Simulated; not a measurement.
**Hf2H: one candidate of a structure search**

The task: take a trial cell of Hf2H to zero force and stress.

Computed with an electronic-structure code (DFT PBE, scalar-relativistic, plane waves, PAW, unless a step's input says otherwise).

### Step 1. The system as given

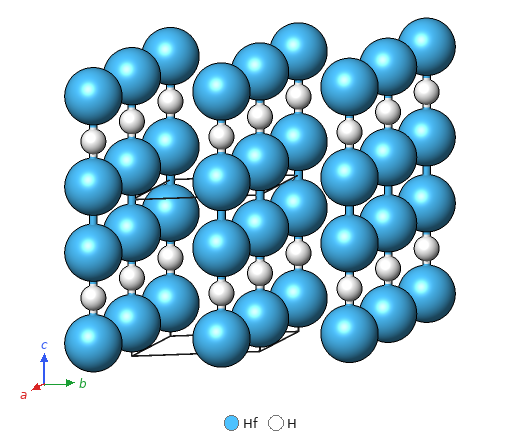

The starting structure, seen slightly off an axis (hafnium blue, hydrogen white). 2×2×2 cells are drawn. Atoms on the faces are drawn again on the opposite ones.

As a file:

```
Hf H
1.0
     3.04137    0.00000    0.00000
    -1.52068    2.63390    0.00000
     0.00000    0.00000    3.66819
Hf H
2 1
Direct
  0.00000 0.00000 0.78913
  0.00000 0.00000 0.21087
  0.00000 0.00000 0.50000
```

Recipe of the guess: random cell by space group and Wyckoff sites (P6/mmm, No. 191). Its size is a rough estimate.

### Step 2. The guess as it stands, on a coarse mesh

File input.yaml:

```yaml
crystal:
  lattice:
    - [3.04136834, 0.0, 0.0]
    - [-1.52068417, 2.63390225, 0.0]
    - [0.0, 0.0, 3.6681892]
  atoms:
    - { symbol: Hf, position: [0.0, 0.0, 0.78912929] }
    - { symbol: Hf, position: [0.0, 0.0, 0.21087071] }
    - { symbol: H, position: [0.0, 0.0, 0.5] }
basis:
  ecutwfc: 420
kpoints:
  mp_grid: { grid: [6, 6, 6] }
hamiltonian:
  xc: pbe
scf:
  occupations: { method: gaussian, width: 0.1 }
  lower_state_search: "off"
output:
  forces: true
  stress: true
  eigenvalues: true
```

Command:

```
$ dft run input.yaml --threads 1 --pin off --max-ram 2560MiB --backend cpu --events-out ev --progress --plain --runs-dir out
```

What it wrote, shortened:

```text
[...]
SCF converged after 12 iterations
Free energy (F): -31409.587268 eV
[...]
E sigma→0 (E₀):  -31409.584465 eV
Entropy (-TS):   -0.005607 eV (-1.869 meV/atom)
Fermi energy:    30.041559 eV
[...]
--- Forces (eV/Å), atoms counted from 1 ---
  atom   1  Hf     0.00000000    -0.00000000   -85.46096821
  atom   2  Hf     0.00000000     0.00000000    85.46096821
  atom   3  H      0.00000000    -0.00000000     0.00000000
[...]
--- Stress (GPa, compression-positive) ---
       35.006251       0.000000       0.000000
        0.000000      35.006251       0.000000
        0.000000       0.000000    1612.539212
  P = ⅓ Tr σ = 560.8506 GPa (5608.506 kbar)
--- Band table (eV; the first three rows and the last of 28) ---
[...]
```

Run time: 14 s. Hardware: 1 thread of Intel Xeon at 2.50GHz (Skylake/Cascade Lake), shared host; peak memory 0.34 GiB.

The probe gives pressure 560.9 GPa, largest force 85.46 eV/Å, gap on this mesh none (metal). A cheap, loose relaxation comes first.

### Step 3. Coarse relaxation

input.yaml: that of step 2 with these lines changed.

```diff
@@ -22 +22,6 @@
   eigenvalues: true
+relax:
+  adjacent_minimum: "off"
+  f_tol: 0.04
+  max_steps: 70
+  cell: { stress_tol: 0.4 }
```

Command:

```
$ dft run input.yaml --threads 1 --pin off --max-ram 2560MiB --backend cpu --events-out ev --progress --plain --runs-dir out
```

What it wrote:

```text
Warning: RAYON_NUM_THREADS=1 ignored (pool sized by the plan → 1); use --threads N
Engine: dft, x86_64-unknown-linux-gnu
Pseudopotentials: kind: paw
Pseudopotential: Hf, paw, valence charge 26, recommended cutoff 420 eV (normal), Hf.paw
Pseudopotential: H, paw, valence charge 1, recommended cutoff 420 eV (normal), H.paw
Functional definition: PBE
  parameter kappa = 0.804
  parameter beta = 0.06672455060314922
  exchange = pbe_x(kappa = kappa, mu = beta*pi^2/3)
  correlation = pbe_c(beta = beta)
Crystal: 3 atoms, lattice volume = 29.385 Å³
Basis set: ecut = 420 eV, 541 PW (Γ), exchange–correlation on 48×48×50 points (8 copies of the dense FFT grid, shifted against one another)
Bands: 32, of which v1, the nominal top of the filled ones, is band 27 counted from 1 (26 counted from 0)
Symmetry: 24 space group operations
Space group: P6/mmm (ITA 191), of the structure as read, at distance tolerance 3.1e-5 Å
k-points: 28 of 216
Non-local potential: Hf, projectors of the file, l = 0: 3, l = 1: 2, l = 2: 2, l = 3: 3
Non-local potential: H, projectors of the file, l = 0: 2, l = 1: 1
PAW form: soft (Blöchl's): semilocal exchange-correlation on the pseudo side does not see the compensation charge
PAW one-centre angular grid: Hf, 590 points (default); XC on 64 Gauss nodes
PAW one-centre angular grid: H, 110 points (default); XC on 64 Gauss nodes
Initial density: superposition of atomic densities (neutral atoms: chi_scale 0, normalization atom), corrected by the library's trained network
Initial wavefunctions: pseudopotential atomic-orbital guess
Functional: x = pbe(κ = 0.804, μ = 0.2195149727645171), c = pbe(β = 0.06672455060314922)
SCF iter   1: F=—  HF=-35469.813810 eV  |F-HF|=—  |Δ(HF+E_count)|=         —  Δρ=4.05e0  dr2=8.29e3  ethr=1.77e-3  ⟨swp⟩=82.1  Hψ=38166  notcnv=0  defer=43
preconditioner: auto → LDOS  [metal: Δε(μ)=0.063 eV  Ē_g=27.986 eV  σ=0.100 eV  W_gap=0.34  n_scr=20 (ndim 8)  ℏωp=48.0 eV  f_vac=0.465  D(μ)=2.36/eV (n_scr^D=22)  β→1.0]
SCF iter   2: F=—  HF=-34810.708790 eV  |F-HF|=—  |Δ(HF+E_count)|=    6.59e2  Δρ=3.45e0  dr2=4.00e3  ethr=1.77e-3  ⟨swp⟩=24.0  Hψ=19355  notcnv=0  defer=88
SCF iter   3: F=—  HF=-31844.914804 eV  |F-HF|=—  |Δ(HF+E_count)|=    2.97e3  Δρ=1.43e0  dr2=6.01e2  ethr=1.77e-3  ⟨swp⟩=14.7  Hψ=9136  notcnv=0  defer=39
SCF iter   4: F=—  HF=-31450.168665 eV  |F-HF|=—  |Δ(HF+E_count)|=    3.95e2  Δρ=6.59e-1  dr2=7.22e1  ethr=1.77e-3  ⟨swp⟩=13.1  Hψ=9159  notcnv=0  defer=37
SCF iter   5: F=—  HF=-31419.812390 eV  |F-HF|=—  |Δ(HF+E_count)|=    3.04e1  Δρ=1.85e-1  dr2=9.09e0  ethr=1.77e-3  ⟨swp⟩=8.5  Hψ=4914  notcnv=0  defer=24
SCF iter   6: F=—  HF=-31412.847132 eV  |F-HF|=—  |Δ(HF+E_count)|=    6.97e0  Δρ=1.06e-1  dr2=2.33e0  ethr=1.77e-3  ⟨swp⟩=5.2  Hψ=3098  notcnv=0  defer=25
SCF iter   7: F=—  HF=-31409.913549 eV  |F-HF|=—  |Δ(HF+E_count)|=    2.93e0  Δρ=3.79e-2  dr2=3.68e-1  ethr=1.77e-3  ⟨swp⟩=4.8  Hψ=3088  notcnv=0  defer=26
SCF iter   8: F=—  HF=-31409.589857 eV  |F-HF|=—  |Δ(HF+E_count)|=   3.24e-1  Δρ=6.62e-3  dr2=9.05e-3  ethr=6.95e-4  ⟨swp⟩=3.8  Hψ=2439  notcnv=0  defer=26
SCF iter   9: F=—  HF=-31409.587140 eV  |F-HF|=—  |Δ(HF+E_count)|=   2.72e-3  Δρ=7.43e-4  dr2=1.91e-4  ethr=1.71e-5  ⟨swp⟩=3.1  Hψ=1852  notcnv=0  defer=26
SCF iter  10: F=—  HF=-31409.587357 eV  |F-HF|=—  |Δ(HF+E_count)|=   2.18e-4  Δρ=2.65e-4  dr2=2.84e-5  ethr=3.60e-7  ⟨swp⟩=3.9  Hψ=2257  notcnv=0  defer=26
SCF iter  11: F=—  HF=-31409.587269 eV  |F-HF|=—  |Δ(HF+E_count)|=   8.85e-5  Δρ=6.72e-5  dr2=1.04e-6  ethr=5.36e-8  ⟨swp⟩=2.5  Hψ=1723  notcnv=0  defer=27
SCF iter  12: F=-31409.587268 eV  HF=-31409.587268 eV  |F-HF|=1.66e-8  |Δ(HF+E_count)|=   3.93e-7  Δρ=7.32e-6  dr2=1.85e-8  ethr=1.89e-10  ⟨swp⟩=18.9  Hψ=9953  notcnv=0
SCF 1 converged in 12 iterations: F = -31409.587268 eV  dr2 = 1.85e-8
relax step   1: F+E_penalty+E_count = -31409.58726841 eV  Δ(F+E_penalty+E_count) = +0.000e0 eV  max|allowed force component| = 8.546e1 eV/Å  Δτ_max = 0.0000 Å  P = +560.851 GPa  Ω = 29.385 Å³  (12 SCF iters, dr2 threshold 1.00e-7 eV, accepted)
[... from here on, the SCF cycles and remarks between the steps are left out ...]
relax step   2: F+E_penalty+E_count = -31423.85017065 eV  Δ(F+E_penalty+E_count) = -1.426e1 eV  max|allowed force component| = 2.406e1 eV/Å  Δτ_max = 0.0920 Å  P = +319.234 GPa  Ω = 30.889 Å³  energy of the carried Pulay correction = -3.125e-2 eV  (8 SCF iters, dr2 threshold 3.00e-7 eV, accepted)
relax step   3: F+E_penalty+E_count = -31431.98071564 eV  Δ(F+E_penalty+E_count) = -8.131e0 eV  max|allowed force component| = 7.388e0 eV/Å  Δτ_max = 0.0295 Å  P = +269.750 GPa  Ω = 32.493 Å³  energy of the carried Pulay correction = -6.289e-2 eV  (8 SCF iters, dr2 threshold 3.00e-7 eV, accepted)
relax step   4: F+E_penalty+E_count = -31438.17236176 eV  Δ(F+E_penalty+E_count) = -6.192e0 eV  max|allowed force component| = 6.914e0 eV/Å  Δτ_max = 0.0035 Å  P = +193.304 GPa  Ω = 34.845 Å³  energy of the carried Pulay correction = -1.065e-1 eV  (8 SCF iters, dr2 threshold 3.00e-7 eV, accepted)
relax step   5: F+E_penalty+E_count = -31442.66000572 eV  Δ(F+E_penalty+E_count) = -4.488e0 eV  max|allowed force component| = 4.034e0 eV/Å  Δτ_max = 0.0102 Å  P = +153.009 GPa  Ω = 36.452 Å³  energy of the carried Pulay correction = -1.345e-1 eV  (8 SCF iters, dr2 threshold 3.00e-7 eV, accepted)
relax step   6: F+E_penalty+E_count = -31446.41601637 eV  Δ(F+E_penalty+E_count) = -3.756e0 eV  max|allowed force component| = 2.259e0 eV/Å  Δτ_max = 0.0062 Å  P = +118.659 GPa  Ω = 38.468 Å³  energy of the carried Pulay correction = -1.677e-1 eV  (8 SCF iters, dr2 threshold 3.00e-7 eV, accepted)
relax step   7: F+E_penalty+E_count = -31449.17062883 eV  Δ(F+E_penalty+E_count) = -2.755e0 eV  max|allowed force component| = 1.779e0 eV/Å  Δτ_max = 0.0018 Å  P = +84.293 GPa  Ω = 40.209 Å³  energy of the carried Pulay correction = -1.950e-1 eV  (8 SCF iters, dr2 threshold 3.00e-7 eV, accepted)
relax step   8: F+E_penalty+E_count = -31451.10609433 eV  Δ(F+E_penalty+E_count) = -1.935e0 eV  max|allowed force component| = 5.701e-1 eV/Å  Δτ_max = 0.0046 Å  P = +58.062 GPa  Ω = 41.793 Å³  energy of the carried Pulay correction = -2.186e-1 eV  (7 SCF iters, dr2 threshold 3.00e-7 eV, accepted)
relax step   9: F+E_penalty+E_count = -31452.48903503 eV  Δ(F+E_penalty+E_count) = -1.383e0 eV  max|allowed force component| = 6.429e-1 eV/Å  Δτ_max = 0.0025 Å  P = +37.150 GPa  Ω = 43.148 Å³  energy of the carried Pulay correction = -2.380e-1 eV  (6 SCF iters, dr2 threshold 3.00e-7 eV, accepted)
relax step  10: F+E_penalty+E_count = -31453.34937192 eV  Δ(F+E_penalty+E_count) = -8.603e-1 eV  max|allowed force component| = 5.043e-1 eV/Å  Δτ_max = 0.0003 Å  P = +21.048 GPa  Ω = 44.084 Å³  energy of the carried Pulay correction = -2.510e-1 eV  (7 SCF iters, dr2 threshold 3.00e-7 eV, accepted)
relax step  11: F+E_penalty+E_count = -31453.77573434 eV  Δ(F+E_penalty+E_count) = -4.264e-1 eV  max|allowed force component| = 3.025e-1 eV/Å  Δτ_max = 0.0019 Å  P = +7.146 GPa  Ω = 44.943 Å³  energy of the carried Pulay correction = -2.627e-1 eV  (8 SCF iters, dr2 threshold 3.00e-7 eV, accepted)
relax step  12: F+E_penalty+E_count = -31453.88615294 eV  Δ(F+E_penalty+E_count) = -1.104e-1 eV  max|allowed force component| = 3.908e-2 eV/Å  Δτ_max = 0.0023 Å  P = +3.745 GPa  Ω = 44.054 Å³  energy of the carried Pulay correction = -2.506e-1 eV  (7 SCF iters, dr2 threshold 3.00e-7 eV, accepted)
relax step  13: F+E_penalty+E_count = -31453.87690899 eV  Δ(F+E_penalty+E_count) = +9.244e-3 eV  max|allowed force component| = 5.798e-2 eV/Å  Δτ_max = 0.0003 Å  P = -2.245 GPa  Ω = 45.053 Å³  energy of the carried Pulay correction = -2.642e-1 eV  (6 SCF iters, dr2 threshold 3.00e-7 eV, accepted)
relax step  14: F+E_penalty+E_count = -31453.88585115 eV  Δ(F+E_penalty+E_count) = -8.942e-3 eV  max|allowed force component| = 1.204e-2 eV/Å  Δτ_max = 0.0003 Å  P = +0.056 GPa  Ω = 44.590 Å³  energy of the carried Pulay correction = -2.579e-1 eV  (6 SCF iters, dr2 threshold 3.00e-7 eV, accepted)
relax step  15: F+E_penalty+E_count = -31455.56002094 eV  Δ(F+E_penalty+E_count) = -1.674e0 eV  max|allowed force component| = 8.144e-1 eV/Å  Δτ_max = 0.0000 Å  P = +28.201 GPa  Ω = 44.590 Å³  stress off target by 7.42e1 GPa  SCF on the basis re-selected at this cell (its energy is not comparable with the rows above)  (9 SCF iters)
relax step  16: F+E_penalty+E_count = -31456.16407065 eV  Δ(F+E_penalty+E_count) = -6.040e-1 eV  max|allowed force component| = 7.530e-1 eV/Å  Δτ_max = 0.0033 Å  P = +21.005 GPa  Ω = 46.138 Å³  energy of the carried Pulay correction = -1.647e-3 eV  (7 SCF iters, dr2 threshold 3.00e-7 eV, accepted)
relax step  17: F+E_penalty+E_count = -31456.63467730 eV  Δ(F+E_penalty+E_count) = -4.706e-1 eV  max|allowed force component| = 4.427e-1 eV/Å  Δτ_max = 0.0077 Å  P = +15.404 GPa  Ω = 47.619 Å³  energy of the carried Pulay correction = -3.384e-3 eV  (7 SCF iters, dr2 threshold 3.00e-7 eV, accepted)
relax step  18: F+E_penalty+E_count = -31456.97003993 eV  Δ(F+E_penalty+E_count) = -3.354e-1 eV  max|allowed force component| = 1.302e-1 eV/Å  Δτ_max = 0.0086 Å  P = +10.835 GPa  Ω = 49.075 Å³  energy of the carried Pulay correction = -5.241e-3 eV  (7 SCF iters, dr2 threshold 3.00e-7 eV, accepted)
relax step  19: F+E_penalty+E_count = -31457.18867860 eV  Δ(F+E_penalty+E_count) = -2.186e-1 eV  max|allowed force component| = 9.275e-3 eV/Å  Δτ_max = 0.0060 Å  P = +6.659 GPa  Ω = 50.713 Å³  energy of the carried Pulay correction = -7.473e-3 eV  (7 SCF iters, dr2 threshold 3.00e-7 eV, accepted)
relax step  20: F+E_penalty+E_count = -31457.31345543 eV  Δ(F+E_penalty+E_count) = -1.248e-1 eV  max|allowed force component| = 2.013e-3 eV/Å  Δτ_max = 0.0038 Å  P = +3.001 GPa  Ω = 52.381 Å³  energy of the carried Pulay correction = -9.947e-3 eV  (7 SCF iters, dr2 threshold 3.00e-7 eV, accepted)
relax step  21: F+E_penalty+E_count = -31457.35257771 eV  Δ(F+E_penalty+E_count) = -3.912e-2 eV  max|allowed force component| = 1.028e-2 eV/Å  Δτ_max = 0.0048 Å  P = -0.044 GPa  Ω = 54.003 Å³  energy of the carried Pulay correction = -1.255e-2 eV  (7 SCF iters, dr2 threshold 3.00e-7 eV, accepted)
relax step  22: F+E_penalty+E_count = -31457.37147105 eV  Δ(F+E_penalty+E_count) = -1.889e-2 eV  max|allowed force component| = 1.797e-3 eV/Å  Δτ_max = 0.0000 Å  P = +0.310 GPa  Ω = 54.003 Å³  stress off target by 1.44e0 GPa  SCF on the basis re-selected at this cell (its energy is not comparable with the rows above)  (7 SCF iters)
relax step  23: F+E_penalty+E_count = -31457.37273575 eV  Δ(F+E_penalty+E_count) = -1.265e-3 eV  max|allowed force component| = 3.466e-3 eV/Å  Δτ_max = 0.0006 Å  P = -0.065 GPa  Ω = 54.245 Å³  energy of the carried Pulay correction = -9.083e-5 eV  (6 SCF iters, dr2 threshold 3.00e-7 eV, accepted)
relax step  24: F+E_penalty+E_count = -31457.37283690 eV  Δ(F+E_penalty+E_count) = -1.012e-4 eV  max|allowed force component| = 3.146e-3 eV/Å  Δτ_max = 0.0000 Å  P = -0.065 GPa  Ω = 54.245 Å³  stress off target by 2.04e-1 GPa  SCF on the basis re-selected at this cell (its energy is not comparable with the rows above)  (5 SCF iters)
basis re-selected at this cell: Δ(F+E_penalty+E_count) = -1.012e-4 eV, ΔP = -0.000 GPa vs the last step (what re-selecting the basis moved, of the pressure what is left beyond the Pulay correction that the steps carried, after the strain that the cell walked since its last selection, with what the two solves' SCF thresholds leave and, on support functions, any second-order correction that the steps lacked; it is no measure of the basis error at this ecutwfc). The dense FFT grid was sized anew with the basis: this SCF ran on 24×24×48 points, the steps before it on 24×24×45, so part of this shift can come from that change (see relax.cell in the input reference). This SCF's stress stands 2.04e-1 GPa from its target on what of the cell is left free (relax.cell.stress_tol is 4.00e-1 GPa) and its largest allowed force component is 3.15e-3 eV/Å (relax.f_tol is 4.00e-2 eV/Å): within both
SCF converged after 5 iterations
Free energy (F): -31457.372837 eV
Harris-Foulkes:  -31457.372837 eV  (|F-HF|=9.82e-11)
Internal energy: -31457.362549 eV  (E = F + TS)
E sigma→0 (E₀):  -31457.367693 eV
Entropy (-TS):   -0.010287 eV (-3.429 meV/atom)
Fermi energy:    15.946729 eV
--- Per-component energies (eV) ---
  E_band       = -120.955640
  E_kinetic    = 863.239746
  E_local      = -11561.036054  (includes V_loc(G=0)·N_el)
  E_nonlocal   = -2486.967555
  E_hartree    = 5382.182155
  E_xc         = -608.855737
  E_vxc        = -543.543010  (∫ρ·V_xc dr)
  E_paw        = -13856.190924  (= ΣΔE_a)
  E_vpaw       = 2842.987473  (= ΣTr[D̂ρ^β])
  E_aug_tail   = -0.001339  (compensation charges beyond the density's cutoff)
  E_ewald      = -9189.732841
  E_smearing   = -0.010287  (= −TS)
  E_closure    = 0.000000  (closes the sum)
  Σ components = -31457.372837   (vs F -31457.372837, Δ=0.00e0)
--- Forces (eV/Å), atoms counted from 1 ---
  atom   1  Hf    -0.00000000    -0.00000000    -0.00314562
  atom   2  Hf     0.00000000     0.00000000     0.00314562
  atom   3  H     -0.00000000     0.00000000     0.00000000
  max |Σ_I F_I| component: 6.57e-32 eV/Å
--- Stress (GPa, compression-positive) ---
       -0.199594       0.000000      -0.000000
        0.000000      -0.199594      -0.000000
       -0.000000      -0.000000       0.204026
  P = ⅓ Tr σ = -0.0651 GPa (-0.651 kbar)
--- Band table (eV; the first three rows and the last of 28) ---
  k-point 0: bands = ["-45.9357", "-45.9191", "-14.9355", "-14.5635", "-14.1427", "-14.1427", "-14.1179", "-14.1179", "4.0836", "4.0838", "4.0855", "4.1182", "4.1182", "4.1249", "4.1249", "4.1328", "4.1499", "4.1499", "4.1696", "4.1696", "4.2010", "4.2011", "8.4642", "11.7605", "11.8364", "14.8609", "17.6362", "17.6362", "17.9840", "17.9840", "19.9631", "19.9631"]
[... 3 lines left out ...]
--- Relaxed structure (21 steps of the walk, 21 accepted, 3 SCFs on fresh bases) ---
  F+E_penalty+E_count = -31457.37283690 eV   max|allowed force component| = 3.146e-3 eV/Å   (the final SCF, on the basis selected at the relaxed cell)
  cell:  # Å, volume = 54.2448 Å³
    - [3.0497079298544936, -3.1636234723895452e-34, 0.0]
    - [-1.5248539649272468, 2.641124541376842, 0.0]
    - [0.0, 0.0, 6.73459268375084]
  atoms:
    - { symbol: Hf, position: [-8.506988642015535e-37, -3.0318228266108783e-36, 0.7705121724800944] }
    - { symbol: Hf, position: [-4.0978250521905096e-36, -2.2701480046163895e-36, 0.22948782751990549] }
    - { symbol: H, position: [4.9485239163920634e-36, 5.301970831227268e-36, 0.5] }
```

It took 2.1 min on 1 thread of Intel Xeon at 2.50GHz (Skylake/Cascade Lake), shared host; peak memory 0.39 GiB.

The steps of the relaxation:

| step | E - E(step 1) (eV/cell) | largest force component (eV/Å) | pressure (GPa) | volume (Å³) |
| --- | --- | --- | --- | --- |
| 1 | 0.0000 | 85.4613 | 560.85 | 29.38 |
| 2 | -14.2629 | 24.0574 | 319.23 | 30.89 |
| 3 | -22.3934 | 7.3880 | 269.75 | 32.49 |
| 4 | -28.5851 | 6.9141 | 193.30 | 34.84 |
| 5 | -33.0727 | 4.0336 | 153.01 | 36.45 |
| 6 | -36.8287 | 2.2591 | 118.66 | 38.47 |
| 7 | -39.5834 | 1.7788 | 84.29 | 40.21 |
| 8 | -41.5188 | 0.5701 | 58.06 | 41.79 |
| 9 | -42.9018 | 0.6429 | 37.15 | 43.15 |
| 10 | -43.7621 | 0.5043 | 21.05 | 44.08 |
| 11 | -44.1885 | 0.3025 | 7.15 | 44.94 |
| 12 | -44.2989 | 0.0391 | 3.74 | 44.05 |
| 13 | -44.2896 | 0.0580 | -2.25 | 45.05 |
| 14 | -44.2986 | 0.0120 | 0.06 | 44.59 |
| 15 | -45.9728 | 0.8144 | 28.20 | 44.59 |
| 16 | -46.5768 | 0.7530 | 21.01 | 46.14 |
| 17 | -47.0474 | 0.4427 | 15.40 | 47.62 |
| 18 | -47.3828 | 0.1302 | 10.84 | 49.08 |
| 19 | -47.6014 | 0.0093 | 6.66 | 50.71 |
| 20 | -47.7262 | 0.0020 | 3.00 | 52.38 |
| 21 | -47.7653 | 0.0103 | -0.04 | 54.00 |
| 22 | -47.7842 | 0.0018 | 0.31 | 54.00 |
| 23 | -47.7855 | 0.0035 | -0.06 | 54.24 |
| 24 | -47.7856 | 0.0031 | -0.07 | 54.24 |

Step 1 is the start. Steps 15, 22, 24 each repeat the geometry before them on a plane-wave basis chosen anew, so the energy can jump there without any move. The walk judges its steps with a correction for the finite basis (Pulay term) that this column leaves out, so accepted steps can climb here and lower ones be refused.

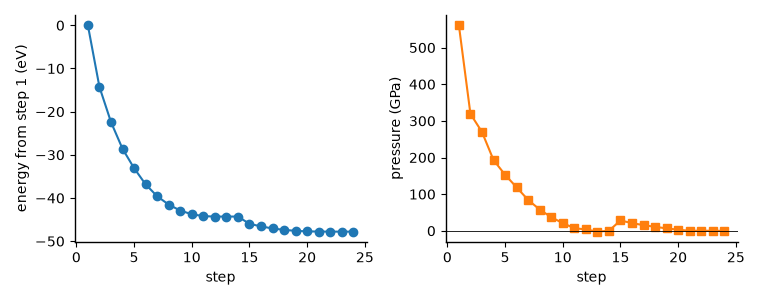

Energy and pressure along the relaxation.

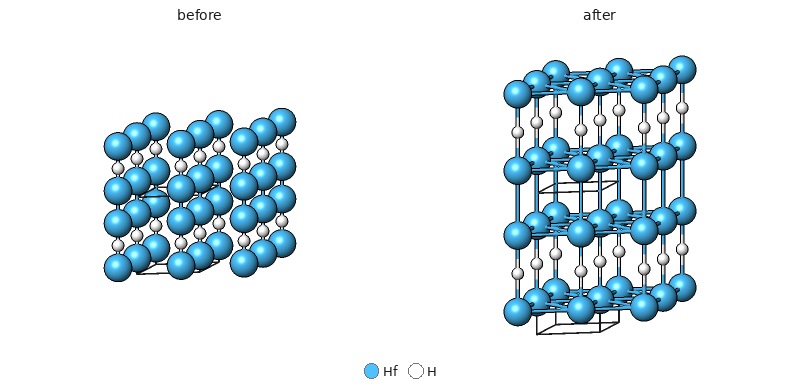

Before and after, at one scale.

|  | before | after | change |
| --- | --- | --- | --- |
| a (Å) | 3.041 | 3.050 | +0.3 % |
| b (Å) | 3.041 | 3.050 | +0.3 % |
| c (Å) | 3.668 | 6.735 | +83.6 % |
| volume (Å³/atom) | 9.79 | 18.08 | +84.6 % |
| shortest distance (Å) | 1.061 | 1.822 | +71.8 % |
| space group (0.01 Å) | P6/mmm | P6/mmm | same |

The run keeps the 24 symmetry operations of the start, so it could not have lowered the symmetry.

(Continued in part 2 of 2.)
